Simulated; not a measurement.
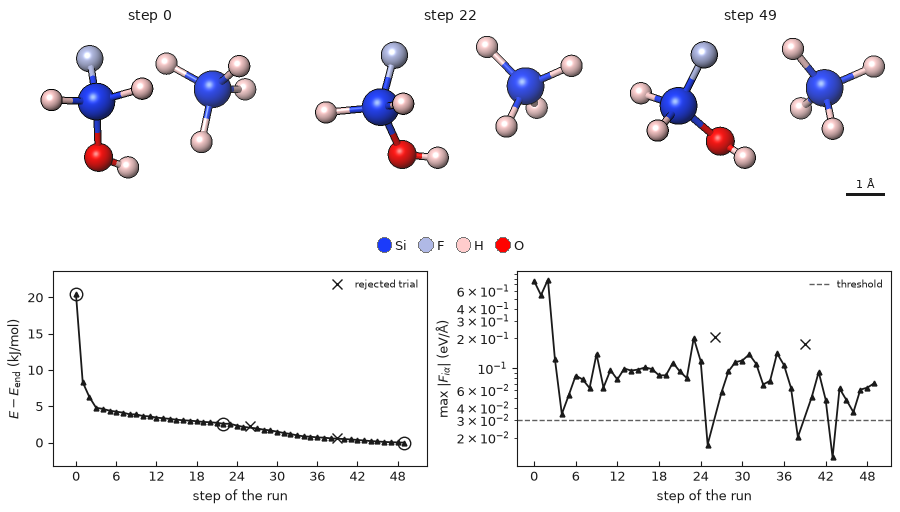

Frames of a relaxation of Si2H7OF, marked on the history of the run. The picture is a ball-and-stick view, seen at a tilt.

The run was meant to prepare an end point of a later path (reaction) calculation, from a guessed geometry; whether the relaxed structure still is that end point isn't judged here.

These are results of UKS B3LYP/def2-SVP, not measurements. Set-up: collinear spin; force threshold 0.03 eV/Å; at most 50 steps.

What happens along the run?

The relaxation stopped without meeting its thresholds, so the last structure isn't shown to be converged. It used up its limit of 50 steps. The atom that moves furthest after the best rigid fit is an H atom (2.59 Å). Largest moves by element: H 2.59 Å, F 1.78 Å, O 0.73 Å, Si 0.50 Å. Near-neighbour distances that change, for instance: H–Si 1.446 → 1.487 Å, F–Si 1.655 → 1.628 Å, O–Si 1.645 → 1.658 Å. The energy falls by 20.4 kJ/mol in 47 accepted moves (49 points after the start). The largest force component goes from 0.76 to 0.071 eV/Å. The line search rejected the trial steps at points 26, 39 of the run, counted from 0. The forces were under the threshold at step 25 (counted from 0), but the run went on from there. Cost: 2.2 min on 4 threads of Arm Neoverse N1, with other jobs on the host, peak memory 0.28 GiB. From step 0 to 22: an H atom moves most (1.39 Å), energy −17.8 kJ/mol. From step 22 to 49: H atoms move most (1.30 Å), energy −2.60 kJ/mol.

```json
{"step": "0", "E − E(0), kJ/mol": "0.00", "largest force component, eV/Å": "0.7606", "note": ""}
{"step": "1", "E − E(0), kJ/mol": "-12.08", "largest force component, eV/Å": "0.5463", "note": ""}
{"step": "2", "E − E(0), kJ/mol": "-14.14", "largest force component, eV/Å": "0.7832", "note": ""}
{"step": "3", "E − E(0), kJ/mol": "-15.61", "largest force component, eV/Å": "0.1246", "note": ""}
{"step": "4", "E − E(0), kJ/mol": "-15.76", "largest force component, eV/Å": "0.0347", "note": ""}
{"step": "5", "E − E(0), kJ/mol": "-16.01", "largest force component, eV/Å": "0.0537", "note": ""}
{"step": "6", "E − E(0), kJ/mol": "-16.14", "largest force component, eV/Å": "0.0846", "note": ""}
{"step": "7", "E − E(0), kJ/mol": "-16.28", "largest force component, eV/Å": "0.0774", "note": ""}
{"step": "8", "E − E(0), kJ/mol": "-16.51", "largest force component, eV/Å": "0.0633", "note": ""}
{"step": "9", "E − E(0), kJ/mol": "-16.52", "largest force component, eV/Å": "0.1397", "note": ""}
{"step": "10", "E − E(0), kJ/mol": "-16.75", "largest force component, eV/Å": "0.0641", "note": ""}
{"step": "12", "E − E(0), kJ/mol": "-16.96", "largest force component, eV/Å": "0.0773", "note": ""}
{"step": "14", "E − E(0), kJ/mol": "-17.14", "largest force component, eV/Å": "0.0949", "note": ""}
{"step": "16", "E − E(0), kJ/mol": "-17.33", "largest force component, eV/Å": "0.1022", "note": ""}
{"step": "18", "E − E(0), kJ/mol": "-17.46", "largest force component, eV/Å": "0.0850", "note": ""}
{"step": "20", "E − E(0), kJ/mol": "-17.60", "largest force component, eV/Å": "0.1141", "note": ""}
{"step": "22", "E − E(0), kJ/mol": "-17.81", "largest force component, eV/Å": "0.0799", "note": ""}
{"step": "24", "E − E(0), kJ/mol": "-18.06", "largest force component, eV/Å": "0.1186", "note": ""}
{"step": "26", "E − E(0), kJ/mol": "-18.18", "largest force component, eV/Å": "0.2069", "note": "rejected"}
{"step": "28", "E − E(0), kJ/mol": "-18.62", "largest force component, eV/Å": "0.0933", "note": ""}
{"step": "31", "E − E(0), kJ/mol": "-19.08", "largest force component, eV/Å": "0.1383", "note": ""}
{"step": "33", "E − E(0), kJ/mol": "-19.41", "largest force component, eV/Å": "0.0687", "note": ""}
{"step": "35", "E − E(0), kJ/mol": "-19.59", "largest force component, eV/Å": "0.1415", "note": ""}
{"step": "37", "E − E(0), kJ/mol": "-19.72", "largest force component, eV/Å": "0.0639", "note": ""}
{"step": "39", "E − E(0), kJ/mol": "-19.72", "largest force component, eV/Å": "0.1746", "note": "rejected"}
{"step": "41", "E − E(0), kJ/mol": "-19.97", "largest force component, eV/Å": "0.0919", "note": ""}
{"step": "43", "E − E(0), kJ/mol": "-20.12", "largest force component, eV/Å": "0.0127", "note": ""}
{"step": "45", "E − E(0), kJ/mol": "-20.25", "largest force component, eV/Å": "0.0479", "note": ""}
{"step": "47", "E − E(0), kJ/mol": "-20.35", "largest force component, eV/Å": "0.0610", "note": ""}
{"step": "49", "E − E(0), kJ/mol": "-20.41", "largest force component, eV/Å": "0.0708", "note": ""}
```
